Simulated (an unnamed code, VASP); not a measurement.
# CaS: VASP beside the unnamed code

Wanted: the spread between two codes on one cell, functional and k mesh. The cell is generated by rule, not measured, and may not be a known phase. The structure shown is the end of the unnamed-code relaxation below.

Method: plane waves, with VASP 6.6.1 beside it; single point at LDA, in the unnamed code.

### 1. Starting point

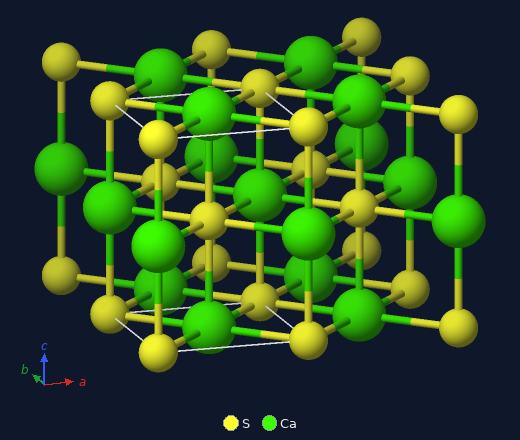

Start, viewed slightly off an axis; sulfur yellow, calcium green. 2×2×1 cells are drawn. Some periodic images of atoms are drawn too.

### 2. The unnamed code: relaxation, LDA

The unnamed code runs on its default PAW (the set named soft_2) files.

This run makes the geometry at which the two programs are then compared.

Input file input.yaml:

```yaml
crystal:
  lattice:
    - [3.967, 0.0, 0.0]
    - [0.0, 3.967, 0.0]
    - [0.0, 0.0, 5.7798703586]
  atoms:
    - { symbol: S, position: [0.0, 0.0, 0.0] }
    - { symbol: Ca, position: [0.5, 0.5, 0.0] }
    - { symbol: S, position: [0.5, 0.5, 0.5] }
    - { symbol: Ca, position: [0.0, 0.0, 0.5] }
kpoints:
  mp_grid: { grid: [6, 6, 4] }
scf:
  occupations: { method: fixed }
  max_iter: 120
hamiltonian:
  xc: lda
output: {}
relax:
  f_tol: 0.01
  max_steps: 40
  cell: { fix: [a, b, angles] }
```

Started as:

```sh
$ dft run input.yaml --threads 8 --pin off --max-ram 20480MiB --backend cpu --events-out ev --progress --plain --runs-dir out
```

Numbers of over 12 decimals in the logs are rounded to 6 here.

What it wrote:

```text
Engine: dft, aarch64-unknown-linux-gnu
Pseudopotentials: kind: paw
Pseudopotential: S, paw, valence charge 6, recommended cutoff 420 eV (normal), S.paw
Pseudopotential: Ca, paw, valence charge 10, recommended cutoff 420 eV (normal), Ca.paw
Functional definition: SPW92
  exchange = slater_x
  correlation = pw_c
Crystal: 4 atoms, lattice volume = 90.958 Å³
Basis set: ecut = 420 eV, 1803 PW (Γ)
Bands: 20, of which v1, the nominal top of the filled ones, is band 16 counted from 1 (15 counted from 0)
Symmetry: 32 space group operations
Space group: I4/mmm (ITA 139), of the structure as read, at distance tolerance 4.5e-5 Å
k-points: 30 of 144
Non-local potential: S, projectors of the file, l = 0: 2, l = 1: 2, l = 2: 2
Non-local potential: Ca, projectors of the file, l = 0: 3, l = 1: 2, l = 2: 2
PAW form: soft (Blöchl's): semilocal exchange-correlation on the pseudo side does not see the compensation charge
PAW frozen core: S, regenerated for the run's functional, and the local potential with it (the file was generated under x = pbe(κ = 0.804, μ = 0.219515), c = pbe(β = 0.066725))
PAW frozen core: Ca, regenerated for the run's functional, and the local potential with it (the file was generated under x = pbe(κ = 0.804, μ = 0.219515), c = pbe(β = 0.066725))
PAW one-centre angular grid: S, 110 points (default); XC on 64 Gauss nodes
PAW one-centre angular grid: Ca, 110 points (default); XC on 64 Gauss nodes
Initial density: superposition of atomic densities (neutral atoms: chi_scale 0, normalization atom), corrected by the library's trained network
Initial wavefunctions: pseudopotential atomic-orbital guess
Functional: x = slater, c = lda
SCF iter   1: F=—  HF=-5293.341084 eV  |F-HF|=—  |Δ(HF+E_count)|=         —  Δρ=5.75e-3  dr2=3.07e-2  ethr=1.77e-3  ⟨swp⟩=4.5  Hψ=2611  notcnv=0  defer=42
preconditioner: auto → Resta (q_TF=auto, 2.292 Å⁻¹)  ε∞=2.8  [insulator: Δε(μ)=2.013 eV  Ē_g=15.363 eV  n_scr=20 (ndim 8)  ℏωp=20.6 eV  f_vac=0.000  ε∞_Penn≈2.8]
SCF iter   2: F=—  HF=-5293.333505 eV  |F-HF|=—  |Δ(HF+E_count)|=   7.58e-3  Δρ=3.02e-3  dr2=6.49e-3  ethr=9.60e-5  ⟨swp⟩=2.5  Hψ=1063  notcnv=0  defer=58
SCF iter   3: F=—  HF=-5293.331869 eV  |F-HF|=—  |Δ(HF+E_count)|=   1.64e-3  Δρ=4.50e-4  dr2=1.13e-4  ethr=2.03e-5  ⟨swp⟩=2.1  Hψ=845  notcnv=0  defer=58
SCF iter   4: F=—  HF=-5293.331871 eV  |F-HF|=—  |Δ(HF+E_count)|=   2.00e-6  Δρ=4.91e-5  dr2=2.44e-6  ethr=3.53e-7  ⟨swp⟩=1.4  Hψ=630  notcnv=0  defer=31
SCF iter   5: F=—  HF=-5293.331874 eV  |F-HF|=—  |Δ(HF+E_count)|=   2.38e-6  Δρ=1.97e-5  dr2=5.63e-7  ethr=7.62e-9  ⟨swp⟩=2.3  Hψ=950  notcnv=0  defer=22
SCF iter   6: F=-5293.331873 eV  HF=-5293.331873 eV  |F-HF|=8.19e-11  |Δ(HF+E_count)|=   1.63e-7  Δρ=3.14e-6  dr2=6.91e-9  ethr=3.13e-10  ⟨swp⟩=3.0  Hψ=2353  notcnv=0
SCF 1 converged in 6 iterations: F = -5293.331873 eV  dr2 = 6.91e-9
  greatest PAW one-centre occupation: 0.996 electrons in one spin orbital (limit 2), on the Ca atom at site 3 (counted from 0), in its partial waves of l = 0
relax step   1: F+E_penalty+E_count = -5293.33187343 eV  Δ(F+E_penalty+E_count) = +0.000e0 eV  max|allowed force component| = 6.539e-30 eV/Å  Δτ_max = 0.0000 Å  P = -3.162 GPa  Ω = 90.958 Å³  fix = [a, b, alpha, beta, gamma]  reactions: a -2.225, b -2.225 GPa  (6 SCF iters, dr2 threshold 1.00e-7 eV, accepted)
[...]
relax step   2: F+E_penalty+E_count = -5293.39010837 eV  Δ(F+E_penalty+E_count) = -5.823e-2 eV  max|allowed force component| = 4.172e-30 eV/Å  Δτ_max = 0.0000 Å  P = -0.233 GPa  Ω = 86.524 Å³  energy of the carried Pulay correction = +1.741e-4 eV  fix = [a, b, alpha, beta, gamma]  reactions: a -1.130, b -1.130 GPa  (5 SCF iters, dr2 threshold 4.00e-7 eV, accepted)
[...]
relax step   3: F+E_penalty+E_count = -5293.39367406 eV  Δ(F+E_penalty+E_count) = -3.566e-3 eV  max|allowed force component| = 5.645e-30 eV/Å  Δτ_max = 0.0000 Å  P = -1.071 GPa  Ω = 87.573 Å³  energy of the carried Pulay correction = +1.321e-4 eV  fix = [a, b, alpha, beta, gamma]  reactions: a -1.403, b -1.403 GPa  (5 SCF iters, dr2 threshold 4.00e-7 eV, accepted)
[...]
relax step   4: F+E_penalty+E_count = -5293.39397781 eV  Δ(F+E_penalty+E_count) = -3.038e-4 eV  max|allowed force component| = 2.317e-30 eV/Å  Δτ_max = 0.0000 Å  P = -0.906 GPa  Ω = 87.355 Å³  energy of the carried Pulay correction = +1.408e-4 eV  fix = [a, b, alpha, beta, gamma]  reactions: a -1.346, b -1.346 GPa  (3 SCF iters, dr2 threshold 4.00e-7 eV, accepted)
[...]
relax step   5: F+E_penalty+E_count = -5293.39385433 eV  Δ(F+E_penalty+E_count) = +1.235e-4 eV  max|allowed force component| = 2.256e-30 eV/Å  Δτ_max = 0.0000 Å  P = -0.906 GPa  Ω = 87.355 Å³  fix = [a, b, alpha, beta, gamma]  reactions: a -1.347, b -1.347 GPa  stress off target by 2.45e-2 GPa on what of the cell is left free  SCF on the basis re-selected at this cell (its energy is not comparable with the rows above)  (5 SCF iters)
basis re-selected at this cell: Δ(F+E_penalty+E_count) = +1.235e-4 eV, ΔP = -0.000 GPa vs the last step (what re-selecting the basis moved, of the pressure what is left beyond the Pulay correction that the steps carried, after the strain that the cell walked since its last selection, with what the two solves' SCF thresholds leave and, on support functions, any second-order correction that the steps lacked; it is no m [...]
SCF converged after 5 iterations
Free energy (F): -5293.393854 eV
Harris-Foulkes:  -5293.393854 eV  (|F-HF|=1.82e-12)
Internal energy: -5293.393854 eV  (E = F + TS)
E sigma→0 (E₀):  -5293.393854 eV
Fermi energy:    6.344229 eV
--- Per-component energies (eV) ---
  E_band       = -253.918390
  E_kinetic    = 774.789973
  E_local      = -1605.329041  (includes V_loc(G=0)·N_el)
  E_nonlocal   = 192.416348
  E_hartree    = 523.879784
  E_xc         = -466.879292
  E_vxc        = -520.609266  (∫ρ·V_xc dr)
  E_paw        = -2770.261101  (= ΣΔE_a)
  E_vpaw       = -142.945914  (= ΣTr[D̂ρ^β])
  E_aug_tail   = -0.000007  (compensation charges beyond the density's cutoff)
  E_ewald      = -1942.883245
  E_core_change = 0.872727  (= ΣΔE_core)
  E_smearing   = -0.000000  (= −TS)
  E_closure    = -0.000000  (closes the sum)
  Σ components = -5293.393854   (vs F -5293.393854, Δ=0.00e0)
--- Forces (eV/Å), atoms counted from 1 ---
  atom   1  S     -0.00000000    -0.00000000     0.00000000
  atom   2  Ca     0.00000000    -0.00000000     0.00000000
  atom   3  S      0.00000000    -0.00000000     0.00000000
  atom   4  Ca     0.00000000     0.00000000     0.00000000
  max |Σ_I F_I| component: 4.29e-30 eV/Å
--- Stress (GPa, compression-positive) ---
       -1.347021       0.000000       0.000000
        0.000000      -1.347021       0.000000
        0.000000       0.000000      -0.024489
  P = ⅓ Tr σ = -0.9062 GPa (-9.062 kbar)
--- Relaxed structure (4 steps of the walk, 4 accepted, 1 SCFs on fresh bases) ---
  F+E_penalty+E_count = -5293.39385433 eV   max|allowed force component| = 2.256e-30 eV/Å   (the final SCF, on the basis selected at the relaxed cell)
  cell:  # Å, volume = 87.3551 Å³
    - [3.967, 0, 0.0]
    - [0, 3.967, 0.0]
    - [0.0, 0.0, 5.550908]
  atoms:
    - { symbol: S, position: [0, 0, 0] }
    - { symbol: Ca, position: [0.5, 0.5, 0] }
    - { symbol: S, position: [0.5, 0.5, 0.5] }
    - { symbol: Ca, position: [0, 0, 0.5] }
```

It took 2 s on 8 threads of Arm Neoverse V1, shared host; peak memory 0.41 GiB.

The column dr2 measures how far the density is from self-consistency, as an energy; F and HF (Harris–Foulkes) agree once it is small.

### 3. VASP: single point, LDA

The same cell, functional (in two slightly different forms) and mesh now go to VASP, with its own data sets and cutoff.

Lines of VASP's logs that name or quote its potential files are left out.

Input file INCAR:

```
SYSTEM = CaS
PREC = Accurate
ENCUT = 400
EDIFF = 1E-06
NELM = 100
ISMEAR = 0
SIGMA = 0.01
LREAL = .FALSE.
ALGO = Normal
GGA = CA
NBANDS = 22
LORBIT = 11
LWAVE = .FALSE.
LCHARG = .FALSE.
KPAR = 4
ISIF = 2
```

Input file POSCAR:

```
CaS
1.0
    3.9670000000      0.0000000000      0.0000000000
    0.0000000000      3.9670000000      0.0000000000
    0.0000000000      0.0000000000      5.5509075989
S Ca
2 2
Direct
    0.0000000000      0.0000000000      0.0000000000
    0.5000000000      0.5000000000      0.5000000000
    0.5000000000      0.5000000000      0.0000000000
    0.0000000000      0.0000000000      0.5000000000
```

Input file KPOINTS:

```
Automatic mesh
0
Gamma
6 6 4
0 0 0
```

PAW data sets: S and Ca_sv (LDA family, release 64).

Started as:

```sh
$ mpirun -np 4 vasp_std
```

What it wrote:

```text
[banner, memory and clock lines left out]
running    4 mpi-ranks, on    1 nodes
 distrk:  each k-point on    1 cores,    4 groups
 distr:  one band on    1 cores,    1 groups

 POSCAR found type information on POSCAR S Ca
 POSCAR found :  2 types and       4 ions
 LDA part: xc-table for (Slater(with rela. corr.)+CA(PZ))
 , standard interpolation
 POSCAR, INCAR and KPOINTS ok, starting setup
 FFT: planning ... GRIDC
 FFT: planning ... GRID_SOFT
 FFT: planning ... GRID
 WAVECAR not read
 entering main loop
       N       E                     dE             d eps       ncg     rms          rms(c)
DAV:   1     0.234452802966E+03    0.23445E+03   -0.13489E+04  1320   0.112E+03
DAV:   2    -0.497349044920E+01   -0.23943E+03   -0.22869E+03  1512   0.335E+02
DAV:   3    -0.225039727967E+02   -0.17530E+02   -0.17404E+02  2208   0.751E+01
DAV:   4    -0.234241536053E+02   -0.92018E+00   -0.91886E+00  2030   0.152E+01
DAV:   5    -0.234531721390E+02   -0.29019E-01   -0.29015E-01  1908   0.208E+00    0.739E+00
DAV:   6    -0.229287686046E+02    0.52440E+00   -0.12630E+00  1658   0.433E+00    0.506E+00
DAV:   7    -0.228683632018E+02    0.60405E-01   -0.29010E-01  1868   0.262E+00    0.221E+00
DAV:   8    -0.228628836195E+02    0.54796E-02   -0.46161E-02  1866   0.140E+00    0.277E-01
DAV:   9    -0.228622912144E+02    0.59241E-03   -0.35097E-03  1722   0.370E-01    0.122E-01
DAV:  10    -0.228624159108E+02   -0.12470E-03   -0.65500E-04  2516   0.147E-01    0.271E-02
DAV:  11    -0.228624154338E+02    0.47702E-06   -0.10475E-04  1756   0.905E-02    0.960E-03
DAV:  12    -0.228624132455E+02    0.21883E-05   -0.13711E-05  1866   0.264E-02    0.289E-03
DAV:  13    -0.228624132585E+02   -0.13009E-07   -0.35614E-07  1188   0.496E-03
   1 F= -.22862413E+02 E0= -.22862413E+02  d E =-.215239E-33
```

Parts of OUTCAR (step 3):

```text
ion  position               nearest neighbor table
   1  0.000  0.000  0.000-   4 2.78   4 2.78   3 2.81   3 2.81   3 2.81   3 2.81
   2  0.500  0.500  0.500-   3 2.78   3 2.78   4 2.81   4 2.81   4 2.81   4 2.81
   3  0.500  0.500  0.000-   2 2.78   2 2.78   1 2.81   1 2.81   1 2.81   1 2.81
   4  0.000  0.000  0.500-   1 2.78   1 2.78   2 2.81   2 2.81   2 2.81   2 2.81

  LATTYP: Found a simple tetragonal cell.
 ALAT       =     3.9670000000
 C/A-ratio  =     1.3992708845

 Subroutine GETGRP returns: Found 16 space group operations
 (whereof 16 operations were pure point group operations)

The static configuration has the point symmetry D_4h.

 Found     30 irreducible k-points:

   k-points           NKPTS =     30   k-points in BZ     NKDIM =     30   number of bands    NBANDS=     22

   dimension x,y,z NGX =    28 NGY =   28 NGZ =   36
   dimension x,y,z NGXF=    56 NGYF=   56 NGZF=   72

   ENCUT  =  400.0 eV  29.40 Ry    5.42 a.u.   6.47  6.47  9.05*2*pi/ulx,y,z

   NELECT =      32.0000    total number of electrons

 k-points in reciprocal lattice and weights: Automatic mesh
   0.00000000  0.00000000  0.00000000       0.007
   0.16666667  0.00000000  0.00000000       0.028
   0.33333333  0.00000000  0.00000000       0.028
   0.50000000  0.00000000  0.00000000       0.014
   0.16666667  0.16666667  0.00000000       0.028
   0.33333333  0.16666667  0.00000000       0.056
   0.50000000  0.16666667  0.00000000       0.028
   0.33333333  0.33333333  0.00000000       0.028
   0.50000000  0.33333333  0.00000000       0.028
[...]
0.50000000  0.33333333  0.50000000       0.028
   0.50000000  0.50000000  0.50000000       0.007

 average (electrostatic) potential at core
       1 -87.0762       2 -87.0762       3 -44.5212       4 -44.5212

 E-fermi :   3.0652

 k-point     1 :       0.0000    0.0000    0.0000
  band No.  band energies     occupation
    ...
     12       2.0883      2.00000
     13       2.0883      2.00000
     14       2.9692      2.00000
     15       2.9692      2.00000
     16       2.9831      2.00000
     17       4.9694      0.00000
     18       6.8881      0.00000
     19       6.8881      0.00000
     20       6.9697      0.00000
     21       7.1941      0.00000
    ...

 k-point     2 :       0.1667    0.0000    0.0000
  band No.  band energies     occupation
    ...
     12       1.4203      2.00000
     13       1.9529      2.00000
     14       2.1361      2.00000
     15       2.6285      2.00000
     16       2.7471      2.00000
     17       5.7148      0.00000
     18       6.9509      0.00000
     19       7.0660      0.00000
     20       7.3796      0.00000
     21       7.7489      0.00000
    ...

 k-point     3 :       0.3333    0.0000    0.0000
  band No.  band energies     occupation
    ...
     12       0.9230      2.00000
     13       0.9953      2.00000
     14       1.7391      2.00000
     15       2.0644      2.00000
     16       2.1655      2.00000
     17       7.2109      0.00000
     18       7.2959      0.00000
     19       7.5719      0.00000
     20       8.1421      0.00000
     21       8.4367      0.00000
    ...

  Total       -0.5997883     -0.5997883      0.1360483      0.0000000     -0.0000000      0.0000000
  in kB      -11.0006956    -11.0006956      2.4952571      0.0000000     -0.0000000      0.0000000
  external PRESSURE =      -6.5020447 kB  Pullay stress =       0.0000000 kB

  energy-cutoff  :      400.00
  volume of cell :       87.36
      direct lattice vectors                 reciprocal lattice vectors
     3.967000000  0.000000000  0.000000000     0.252079657  0.000000000  0.000000000
     0.000000000  3.967000000  0.000000000     0.000000000  0.252079657  0.000000000
     0.000000000  0.000000000  5.550907599     0.000000000  0.000000000  0.180150720

 POSITION                                       TOTAL-FORCE (eV/Angst)
 -----------------------------------------------------------------------------------
      0.00000      0.00000      0.00000         0.000000      0.000000      0.000000
      1.98350      1.98350      2.77545         0.000000      0.000000      0.000000
      1.98350      1.98350      0.00000        -0.000000     -0.000000     -0.000000
      0.00000      0.00000      2.77545         0.000000      0.000000     -0.000000
 -----------------------------------------------------------------------------------
    total drift:                                0.000000      0.000000      0.000000

  FREE ENERGIE OF THE ION-ELECTRON SYSTEM (eV)
  ---------------------------------------------------
  free  energy   TOTEN  =       -22.8624132585 eV

  energy  without entropy=      -22.8624132585  energy(sigma->0) =      -22.86241326

 total charge
# of ion       s       p       d       tot
------------------------------------------
    1        1.315   2.472   0.000   3.786
    2        1.315   2.472   0.000   3.786
    3        2.036   5.855   0.278   8.170
    4        2.036   5.855   0.278   8.170
--------------------------------------------------
tot          6.702  16.654   0.556  23.912

[... 3 further parts left out ...]
```

The run ends at a pressure of -0.65 GPa.

### 4. Comparison

Known differences besides the PAW data sets themselves: the two LDA forms differ slightly; fixed occupations in the unnamed code, narrow Gaussian smearing in VASP; the cutoff is 420 eV in the unnamed code and 400 eV in VASP; the unnamed code makes its cores anew for this functional, VASP keeps those of its LDA data sets; the unnamed code's pressure holds a Pulay correction, VASP's none. Total energies have different zeros and are not compared.

Both answers:

```tsv
quantity	unnamed code	VASP	difference
pressure (GPa)	-0.91	-0.65	-0.26
gap on the k mesh (eV)	1.999	1.986	+0.012
```

### 5. What came out

```yaml
difference_in_gap_on_the_k_mesh_single_point_lda: 0.012 eV
```

**Reading.** The difference in gap on the k mesh is 0.012 eV (single point, LDA), within the 0.08 eV picked in this series as the mark of a large difference. How closely two codes agree says nothing of how well the functional describes the real material.

[Lines on the potential files, build, host, timing and source positions are cut from VASP's logs without a mark.]

[Logs are printed without paths, hosts, clocks, repeated set-up lines and the standing remarks that a program may print on its own settings, such as how far it seeks lower states.]

[Hosts, paths, dates, database ids (printed as entryN), source tags and the programs' standing remarks are cut or masked in the printed files.]
